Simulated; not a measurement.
# Single-point calculation of SO2 (charge +1)

System: SO2, charge +1, multiplicity 2.
Method: B2PLYP/def2-TZVPP, UKS.

The geometry is that of the parent species in another charge or spin state. The geometry comes from this level: PBE0-D4/def2-TZVP.

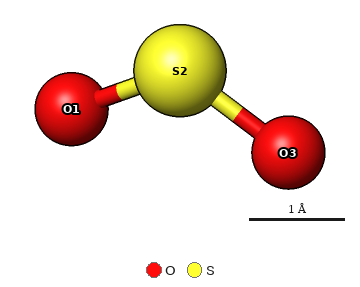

**Figure 1.** The input geometry (ball-and-stick view, seen at a tilt; atoms are numbered from 1 in the order of the input).

## Key numbers

```tsv
quantity	value
outcome	converged
total energy	−548.036254 hartree
SCF energy	−547.825608 hartree
basis functions	104
⟨S²⟩	0.780
SCF solution under orbital rotations	stable
HOMO (either spin)	−20.01 eV
LUMO (either spin)	−13.34 eV
hardware	1 thread of Arm Neoverse V1, 24 GiB of memory available, shared host
wall time	39 s
peak memory	0.43 GiB
```

## Input
```yaml
crystal:
  periodic: [false, false, false]
  atoms:
    - symbol: O
      position_ang: [-0.974420, 0.645900, -0.459510]
    - symbol: S
      position_ang: [0.269520, 0.357380, 0.186790]
    - symbol: O
      position_ang: [0.704900, -1.003280, 0.272720]
basis:
  gaussian: {orbitals: def2-TZVPP}
total_charge: 1
magnetization: {spin_polarized: true, initial_magnetization: 1}
hamiltonian: {xc: {name: B2PLYP}}
correlation: {frozen_orbitals: {O: 1, S: 5}}
accuracy: high
output: {orbitals: {seedname: orbitals}}
```

Launch command:
```bash
dft run molecule.yaml --threads 1 --pin off --max-ram 3480MiB --events-out events.jsonl --progress --plain --runs-dir runs
```

## The program's output
```
Functional definition: B2PLYP
  name "B2PLYP"
  parameter a = 0.53
  parameter c = 0.27
  exchange = (1 - a)*b88_x + a*exact_x
  correlation = (1 - c)*lyp_c + c*(mp2_os + mp2_ss)
1620 factors; integrals over basis functions are off by at most 3.2e-9 eV
mean field evaluation 1: about -14894.2101 eV, gradient 6.1e1 eV
mean field evaluation 2: about -14894.3038 eV, gradient 6.1e1 eV
mean field evaluation 4: about -14906.8661 eV, gradient 4.4e0 eV
mean field evaluation 8: about -14907.0298 eV, gradient 8.2e-1 eV
mean field evaluation 16: about -14907.0449 eV, gradient 1.0e-2 eV
mean field evaluation 32: about -14907.0449 eV, gradient 5.9e-7 eV
mean field evaluation 64: about -14907.0449 eV, gradient 3.0e-8 eV
mean field evaluation 96: about -14897.1238 eV, gradient 2.9e1 eV
mean field evaluation 128: about -14906.9967 eV, gradient 3.3e0 eV
mean field -14907.09420072 eV, -547.8256074851 hartree, gradient 3.1e-8 eV, S^2 0.780348; 8 other end points of the search recorded, 0 dependent functions left out
7 core orbitals not correlated: weight in the atoms' cores, before any rotation towards them, 1.000 or more for the frozen orbitals, at most 0.000 for the correlated occupied ones
reference -14907.09421734 eV, -547.8256080960 hartree; 9, 8 occupied and 88, 89 virtual orbitals, 1620 factors
second order -21.22954188 eV of doubles, -0.00000000 eV of singles
Total energy: -14912.82619365 eV, -548.0362543400 hartree
```
